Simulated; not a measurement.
## Geometry relaxation of Ga₄As₄N (part 1 of 3)

The run: geometry relaxation of Ga₄As₄N (slab, 9 atoms in the cell). Method and program: DFT PBE+D3(BJ), scalar-relativistic, plane waves, PAW, PAW set soft_1, spin-polarised.

The input holds or restrains some coordinates. Forces given for the steps count only the free coordinates. Figures and captions count atoms from 1; the log counts them from 0 in places.

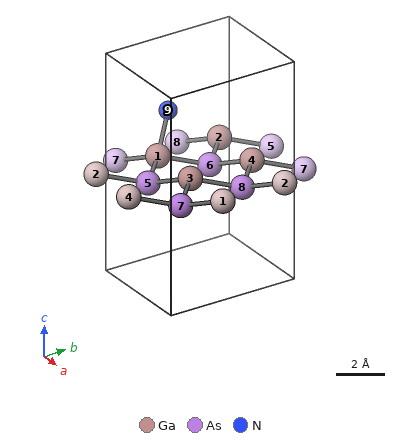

*The structure as given in the input (ball-and-stick view of the cell of the calculation, with the vacuum cut short, seen slightly off an axis; neighbours outside the cell are drawn fainter; atoms are numbered from 1 in the order of the input). An atom can appear more than once, as a periodic image.*

### Input file
```yaml
crystal:
  lattice:
    - [8.048301497, 0.0, 0.0]
    - [-4.0241507485, 6.9700335537, 0.0]
    - [0.0, 0.0, 16.0876032279]
  atoms:
    - { symbol: Ga, position: [0.1666666667, 0.3333333333, 0.285163872] }
    - { symbol: Ga, position: [0.1666666667, 0.8333333333, 0.285163872] }
    - { symbol: Ga, position: [0.6666666667, 0.3333333333, 0.285163872] }
    - { symbol: Ga, position: [0.6666666667, 0.8333333333, 0.285163872] }
    - { symbol: As, position: [0.3333333333, 0.1666666667, 0.2486386532] }
    - { symbol: As, position: [0.3333333333, 0.6666666667, 0.2486386532] }
    - { symbol: As, position: [0.8333333333, 0.1666666667, 0.2486386532] }
    - { symbol: As, position: [0.8333333333, 0.6666666667, 0.2486386532] }
    - { symbol: "N", position: [0.1666666667, 0.4166666667, 0.4000372485], spin: 3.0 }
basis:
  ecutwfc: 420
kpoints:
  mp_grid: { grid: [6, 6, 1] }
hamiltonian:
  xc: pbe
  pseudopotentials: { kind: paw, paw: { folder: soft_1 } }
  dispersion: d3bj
scf:
  occupations: { method: gaussian, width: 0.05 }
output:
  forces: true
  eigenvalues: true
  populations: true
  write_density: true
  write_potential: true
  elf: true
  volumetric_format: npy
magnetization:
  spin_polarized: true
relax:
  adjacent_minimum: "off"
  f_tol: 0.025
  max_steps: 16
  constraints: [{ sites: [0, 1, 2, 3, 4, 5, 6, 7] }, { sites: [8], fix: xy }]
efield:
  axis: 3
  dipole_correction: true
  ramp_width: 0.04
```

Command:
```bash
dft run input.yaml --threads 2 --pin off --max-ram 6144MiB --backend cpu --events-out ev --progress --plain --runs-dir out
```

### Output
```
Engine: dft, x86_64-unknown-linux-gnu
Pseudopotentials: kind: paw
Pseudopotential: Ga, paw, valence charge 13, recommended cutoff 420 eV (normal), [file]
Pseudopotential: As, paw, valence charge 15, recommended cutoff 420 eV (normal), [file]
Pseudopotential: N, paw, valence charge 5, recommended cutoff 420 eV (normal), [file]
Functional definition: PBE
  parameter kappa = 0.804
  parameter beta = 0.06672455060314922
  exchange = pbe_x(kappa = kappa, mu = beta*pi^2/3)
  correlation = pbe_c(beta = beta)
Crystal: 9 atoms, lattice volume = 902.465 Å³
Basis set: ecut = 420 eV, 17639 PW (Γ), exchange–correlation on 108×108×216 points (8 copies of the dense FFT grid, shifted against one another)
Bands: 72, of which v1, the nominal top of the filled ones, is band 59 counted from 1 (58 counted from 0)
Symmetry: 1 space group operations
k-points: 20 of 36 (time reversal used)
Non-local potential: Ga, projectors of the file, l = 0: 2, l = 1: 2, l = 2: 3, l = 3: 1
Non-local potential: As, projectors of the file, l = 0: 2, l = 1: 2, l = 2: 3, l = 3: 1
Non-local potential: N, projectors of the file, l = 0: 2, l = 1: 2, l = 2: 1
PAW form: soft (Blöchl's): semilocal exchange-correlation on the pseudo side does not see the compensation charge
PAW one-centre angular grid: Ga, 590 points (default); XC on 64 Gauss nodes
PAW one-centre angular grid: As, 590 points (default); XC on 64 Gauss nodes
PAW one-centre angular grid: N, 110 points (default); XC on 64 Gauss nodes
Initial density: superposition of atomic densities (neutral atoms: chi_scale 0, normalization atom)
Starting moments: Σ|m| = 3 μB on 1 of 9 sites
Initial wavefunctions: pseudopotential atomic-orbital guess
Functional: x = pbe(κ = 0.804, μ = 0.2195149727645171), c = pbe(β = 0.06672455060314922)
SCF iter   1: F=—  HF=-34937.645931 eV  |F-HF|=—  |Δ(HF+E_count)|=         —  Δρ=1.34e-2 (↑9.71e-3 ↓1.34e-2)  dr2=4.62e0  dr2_m=3.52e-1  M=2.965 μB ∫|m|=3.054 μB  β_m=0.30  ethr=3.10e-3  p=0.000 e·Å  D=3.99e-7 V/Å  ΔV_dip=-0.00 eV  dr2_dipole=7.86e-3  V_vac-E_F(+/−)=6.46/6.46 eV  ⟨swp⟩=7.7  Hψ=12020  notcnv=0  defer=3
efield: sawtooth ramp at fractional position 0.8043 (placed from the atoms, in the widest stretch of the axis that holds none; the zero of the levels goes with the place), width 0.0400; the density the first Hamiltonian is built on has a dipole p = 0.000 e·Å; the dipole correction subtracts the counter field D = 3.99e-7 V/Å, which shifts the + side's vacuum level by -0.00 eV against the − side's; the planar-averaged density in the ramp window peaks in size at 4.6e-6 e/Å³
preconditioner: auto → Resta (q_TF=auto, 1.941 Å⁻¹)  ε∞=1.7  [insulator: Δε(μ)=0.084 eV  Ē_g=13.293 eV  σ=0.050 eV  W_gap=0.74  n_scr=110 (ndim 8)  ℏωp=10.8 eV  f_vac=0.692  D(μ)=1.94/eV (n_scr^D=2)  ε∞_Penn≈1.7  vacuum switching on, ρ_ref=1.3e-2 e/Å³]
spin=Collinear: Resta preconditioning applied to the charge; magnetization (m = ρ↑ − ρ↓) channel mixes plain (no charge-response kernel on spin).
SCF iter   2: F=—  HF=-34936.929167 eV  |F-HF|=—  |Δ(HF+E_count)|=   7.17e-1  Δρ=7.23e-3 (↑7.23e-3 ↓7.07e-3)  dr2=1.22e0  dr2_m=1.41e-1  M=2.999 μB ∫|m|=3.077 μB  β_m=0.30  ethr=3.10e-3  p=0.041 e·Å  D=8.22e-3 V/Å  ΔV_dip=-0.13 eV  dr2_dipole=4.33e-3  V_vac-E_F(+/−)=5.89/6.02 eV  ⟨swp⟩=3.0  Hψ=4350  notcnv=0  defer=249  κ⁻¹=1.0e0(r=1)
SCF iter   3: F=—  HF=-34936.848603 eV  |F-HF|=—  |Δ(HF+E_count)|=   8.06e-2  Δρ=6.37e-3 (↑4.58e-3 ↓6.37e-3)  dr2=4.77e-1  dr2_m=1.47e-1  M=2.946 μB ∫|m|=3.043 μB  β_m=0.30  ethr=1.04e-3  p=0.098 e·Å  D=1.96e-2 V/Å  ΔV_dip=-0.32 eV  dr2_dipole=3.06e-2  V_vac-E_F(+/−)=5.47/5.79 eV  ⟨swp⟩=3.0  Hψ=3648  notcnv=0  defer=262  κ⁻¹=3.7e-1(r=2)
SCF iter   4: F=—  HF=-34936.867158 eV  |F-HF|=—  |Δ(HF+E_count)|=   1.86e-2  Δρ=3.75e-3 (↑3.75e-3 ↓3.20e-3)  dr2=1.23e-1  dr2_m=5.81e-2  M=2.992 μB ∫|m|=3.083 μB  β_m=0.30  ethr=4.07e-4  p=0.011 e·Å  D=2.26e-3 V/Å  ΔV_dip=-0.04 eV  dr2_dipole=4.45e-7  V_vac-E_F(+/−)=5.45/5.49 eV  ⟨swp⟩=2.6  Hψ=3283  notcnv=0  defer=262  κ⁻¹=4.5e-2(r=3)
SCF iter   5: F=—  HF=-34936.892465 eV  |F-HF|=—  |Δ(HF+E_count)|=   2.53e-2  Δρ=2.36e-3 (↑2.36e-3 ↓2.06e-3)  dr2=1.24e-2  dr2_m=3.69e-2  M=2.988 μB ∫|m|=3.082 μB  β_m=0.30  ethr=1.05e-4  p=-0.021 e·Å  D=-4.30e-3 V/Å  ΔV_dip=0.07 eV  dr2_dipole=5.24e-4  V_vac-E_F(+/−)=5.36/5.29 eV  ⟨swp⟩=2.1  Hψ=3754  notcnv=0  defer=275  κ⁻¹=2.1e-3(r=4)
SCF iter   6: F=—  HF=-34936.910518 eV  |F-HF|=—  |Δ(HF+E_count)|=   1.81e-2  Δρ=2.14e-3 (↑1.58e-3 ↓2.14e-3)  dr2=1.13e-2  dr2_m=2.82e-2  M=2.972 μB ∫|m|=3.072 μB  β_m=0.30  ethr=1.06e-5  p=-0.005 e·Å  D=-9.44e-4 V/Å  ΔV_dip=0.02 eV  dr2_dipole=1.21e-3  V_vac-E_F(+/−)=5.34/5.32 eV  ⟨swp⟩=2.0  Hψ=4069  notcnv=0  defer=275  κ⁻¹=1.5e-4(r=5)
SCF iter   7: F=—  HF=-34936.920223 eV  |F-HF|=—  |Δ(HF+E_count)|=   9.71e-3  Δρ=1.38e-3 (↑1.29e-3 ↓1.38e-3)  dr2=7.71e-4  dr2_m=1.46e-2  M=2.978 μB ∫|m|=3.079 μB  β_m=0.30  ethr=9.67e-6  p=-0.020 e·Å  D=-4.07e-3 V/Å  ΔV_dip=0.07 eV  dr2_dipole=2.57e-5  V_vac-E_F(+/−)=5.36/5.30 eV  ⟨swp⟩=1.7  Hψ=3457  notcnv=0  defer=275  κ⁻¹=3.0e-5(r=6)
SCF iter   8: F=—  HF=-34936.925998 eV  |F-HF|=—  |Δ(HF+E_count)|=   5.77e-3  Δρ=1.08e-3 (↑1.00e-3 ↓1.08e-3)  dr2=3.69e-4  dr2_m=9.00e-3  M=2.976 μB ∫|m|=3.079 μB  β_m=1.20  ethr=6.59e-7  p=-0.023 e·Å  D=-4.52e-3 V/Å  ΔV_dip=0.07 eV  dr2_dipole=6.41e-5  V_vac-E_F(+/−)=5.38/5.30 eV  ⟨swp⟩=2.0  Hψ=3890  notcnv=0  defer=275
Mixer restart at iter 8: flushing history
spin-set hold released at iteration 8 (site moments contracting): the magnetisation degrees of freedom join the quasi-Newton model from the next iteration; the mixer history was flushed
SCF iter   9: F=—  HF=-34936.935484 eV  |F-HF|=—  |Δ(HF+E_count)|=   9.49e-3  Δρ=6.82e-4 (↑1.27e-4 ↓6.82e-4)  dr2=1.04e-2  dr2_m=1.02e-3  M=2.956 μB ∫|m|=3.068 μB  β_m=1.20  ethr=3.16e-7  p=-0.028 e·Å  D=-5.55e-3 V/Å  ΔV_dip=0.09 eV  dr2_dipole=9.56e-4  V_vac-E_F(+/−)=5.41/5.32 eV  ⟨swp⟩=3.0  Hψ=5716  notcnv=0  defer=275  κ⁻¹=1.0e0(r=1)
density mixer auto → broyden: gapped, with many states about μ (density of states about μ 0.47 of a free-electron gas's, 110 screened modes)
SCF iter  10: F=—  HF=-34936.934770 eV  |F-HF|=—  |Δ(HF+E_count)|=   7.14e-4  Δρ=3.34e-4 (↑1.50e-4 ↓3.34e-4)  dr2=2.54e-3  dr2_m=2.20e-4  M=2.961 μB ∫|m|=3.072 μB  β_m=1.20  ethr=3.16e-7  p=-0.035 e·Å  D=-7.11e-3 V/Å  ΔV_dip=0.11 eV  dr2_dipole=1.52e-4  V_vac-E_F(+/−)=5.42/5.30 eV  ⟨swp⟩=2.5  Hψ=4094  notcnv=0  defer=275  κ⁻¹=1.6e-1(r=2)
SCF iter  11: F=—  HF=-34936.934887 eV  |F-HF|=—  |Δ(HF+E_count)|=   1.17e-4  Δρ=1.31e-4 (↑1.01e-4 ↓1.31e-4)  dr2=3.43e-4  dr2_m=1.03e-5  M=2.964 μB ∫|m|=3.075 μB  β_m=1.20  ethr=3.16e-7  p=-0.040 e·Å  D=-7.92e-3 V/Å  ΔV_dip=0.13 eV  dr2_dipole=7.43e-6  V_vac-E_F(+/−)=5.42/5.30 eV  ⟨swp⟩=2.0  Hψ=4008  notcnv=0  defer=274  κ⁻¹=8.5e-3(r=3)
SCF iter  12: F=—  HF=-34936.935185 eV  |F-HF|=—  |Δ(HF+E_count)|=   2.99e-4  Δρ=7.79e-5 (↑4.54e-5 ↓7.79e-5)  dr2=1.72e-4  dr2_m=5.15e-6  M=2.962 μB ∫|m|=3.071 μB  β_m=1.20  ethr=2.93e-7  p=-0.041 e·Å  D=-8.24e-3 V/Å  ΔV_dip=0.13 eV  dr2_dipole=1.43e-5  V_vac-E_F(+/−)=5.43/5.30 eV  ⟨swp⟩=2.0  Hψ=3787  notcnv=0  defer=274  κ⁻¹=2.0e-3(r=4)
SCF iter  13: F=—  HF=-34936.935287 eV  |F-HF|=—  |Δ(HF+E_count)|=   1.02e-4  Δρ=1.21e-5 (↑1.21e-5 ↓1.19e-5)  dr2=4.71e-6  dr2_m=1.24e-7  M=2.961 μB ∫|m|=3.070 μB  β_m=1.20  ethr=1.47e-7  p=-0.044 e·Å  D=-8.74e-3 V/Å  ΔV_dip=0.14 eV  dr2_dipole=1.82e-7  V_vac-E_F(+/−)=5.44/5.30 eV  ⟨swp⟩=2.0  Hψ=3892  notcnv=0  defer=274  κ⁻¹=2.3e-4(r=5)
SCF iter  14: F=-34936.935296 eV  HF=-34936.935294 eV  |F-HF|=1.83e-6  |Δ(HF+E_count)|=   7.18e-6  Δρ=6.56e-6 (↑6.18e-6 ↓6.56e-6)  dr2=9.61e-7  dr2_m=2.70e-8  M=2.961 μB ∫|m|=3.069 μB  ethr=4.03e-9  p=-0.044 e·Å  D=-8.72e-3 V/Å  ΔV_dip=0.14 eV  dr2_dipole=5.83e-10  V_vac-E_F(+/−)=5.44/5.30 eV  ⟨swp⟩=19.7  Hψ=23406  notcnv=0
SCF 1 converged in 14 iterations: F = -34936.935296 eV  dr2 = 9.61e-7
  greatest PAW one-centre occupation: 0.999 electrons in one spin orbital (limit 2), on the As atom at site 5 (counted from 0), in its partial waves of l = 2
relax step   1: F+E_penalty+E_count = -34936.93529607 eV  Δ(F+E_penalty+E_count) = +0.000e0 eV  max|allowed force component| = 2.013e-1 eV/Å  Δτ_max = 0.0000 Å  (14 SCF iters, dr2 threshold 1.56e-5 eV, accepted)
Initial density: handed on by an earlier stage of this run
Starting moments: Σ|m| = 3 μB on 1 of 9 sites; this step starts from the density that it was given
Initial wavefunctions: those handed on with the density
iter 1 solved again at ethr=1.27e-6 eV; its pass at ethr=3.10e-3 eV (dr2=1.49e-3 eV) is discarded
SCF iter   1: F=—  HF=-34936.936731 eV  |F-HF|=—  |Δ(HF+E_count)|=         —  Δρ=3.45e-4 (↑1.30e-4 ↓3.45e-4)  dr2=1.48e-3  dr2_m=3.50e-4  M=2.974 μB ∫|m|=3.083 μB  β_m=1.20  ethr=1.27e-6  p=-0.044 e·Å  D=-8.72e-3 V/Å  ΔV_dip=0.14 eV  dr2_dipole=8.14e-5  V_vac-E_F(+/−)=5.43/5.29 eV  ⟨swp⟩=1.1  Hψ=6963  notcnv=0  defer=150
efield: sawtooth ramp at fractional position 0.8043 (handed on by an earlier solve), width 0.0400; the density the first Hamiltonian is built on has a dipole p = -0.044 e·Å; the dipole correction subtracts the counter field D = -8.72e-3 V/Å, which shifts the + side's vacuum level by +0.14 eV against the − side's; the planar-averaged density in the ramp window peaks in size at 4.7e-6 e/Å³
preconditioner: auto → Resta (q_TF=auto, 1.941 Å⁻¹)  ε∞=1.6  [insulator: Δε(μ)=0.085 eV  Ē_g=13.485 eV  σ=0.050 eV  W_gap=0.75  n_scr=110 (ndim 8)  ℏωp=10.8 eV  f_vac=0.712  D(μ)=1.44/eV (n_scr^D=2)  ε∞_Penn≈1.6  vacuum switching on, ρ_ref=1.3e-2 e/Å³]
spin=Collinear: Resta preconditioning applied to the charge; magnetization (m = ρ↑ − ρ↓) channel mixes plain (no charge-response kernel on spin).
SCF iter   2: F=—  HF=-34936.936912 eV  |F-HF|=—  |Δ(HF+E_count)|=   1.81e-4  Δρ=1.38e-4 (↑8.82e-5 ↓1.38e-4)  dr2=3.98e-4  dr2_m=4.87e-5  M=2.972 μB ∫|m|=3.081 μB  β_m=1.20  ethr=1.26e-6  p=-0.038 e·Å  D=-7.54e-3 V/Å  ΔV_dip=0.12 eV  dr2_dipole=6.12e-5  V_vac-E_F(+/−)=5.43/5.31 eV  ⟨swp⟩=2.0  Hψ=3753  notcnv=0  defer=150  κ⁻¹=1.0e0(r=1)
density mixer auto → broyden: gapped, with many states about μ (density of states about μ 0.46 of a free-electron gas's, 110 screened modes)
SCF iter   3: F=—  HF=-34936.936911 eV  |F-HF|=—  |Δ(HF+E_count)|=   8.70e-7  Δρ=5.13e-5 (↑5.09e-5 ↓5.13e-5)  dr2=3.38e-5  dr2_m=5.75e-7  M=2.973 μB ∫|m|=3.082 μB  β_m=1.20  ethr=3.40e-7  p=-0.041 e·Å  D=-8.23e-3 V/Å  ΔV_dip=0.13 eV  dr2_dipole=1.25e-6  V_vac-E_F(+/−)=5.43/5.30 eV  ⟨swp⟩=2.0  Hψ=3334  notcnv=0  defer=150  κ⁻¹=9.8e-3(r=2)
SCF iter   4: F=—  HF=-34936.936913 eV  |F-HF|=—  |Δ(HF+E_count)|=   2.23e-6  Δρ=3.27e-5 (↑2.96e-5 ↓3.27e-5)  dr2=1.33e-5  dr2_m=1.85e-7  M=2.974 μB ∫|m|=3.083 μB  β_m=1.20  ethr=2.89e-8  p=-0.042 e·Å  D=-8.39e-3 V/Å  ΔV_dip=0.14 eV  dr2_dipole=1.51e-7  V_vac-E_F(+/−)=5.44/5.30 eV  ⟨swp⟩=2.0  Hψ=3196  notcnv=0  defer=150  κ⁻¹=1.1e-3(r=3)
SCF iter   5: F=—  HF=-34936.936916 eV  |F-HF|=—  |Δ(HF+E_count)|=   2.32e-6  Δρ=1.28e-5 (↑7.36e-6 ↓1.28e-5)  dr2=3.51e-6  dr2_m=2.05e-7  M=2.974 μB ∫|m|=3.083 μB  β_m=1.20  ethr=1.13e-8  p=-0.042 e·Å  D=-8.38e-3 V/Å  ΔV_dip=0.13 eV  dr2_dipole=2.61e-7  V_vac-E_F(+/−)=5.44/5.30 eV  ⟨swp⟩=2.0  Hψ=3832  notcnv=0  defer=150  κ⁻¹=2.9e-4(r=4)
SCF iter   6: F=-34936.936916 eV  HF=-34936.936916 eV  |F-HF|=4.99e-8  |Δ(HF+E_count)|=   8.01e-8  Δρ=4.14e-6 (↑3.75e-6 ↓4.14e-6)  dr2=3.06e-7  dr2_m=1.14e-8  M=2.974 μB ∫|m|=3.083 μB  ethr=2.16e-9  p=-0.042 e·Å  D=-8.43e-3 V/Å  ΔV_dip=0.14 eV  dr2_dipole=2.02e-8  V_vac-E_F(+/−)=5.44/5.30 eV  ⟨swp⟩=15.3  Hψ=20597  notcnv=0
SCF 2 converged in 6 iterations: F = -34936.936916 eV  dr2 = 3.06e-7
```

A run of the PBE+D3(BJ) relaxation behind this (9 atoms in its input) took 15 min (wall time) on 2 threads of Arm Neoverse N1, with a peak memory of 2.3 GiB. The host was shared, so the time is rough. The program was a development build.
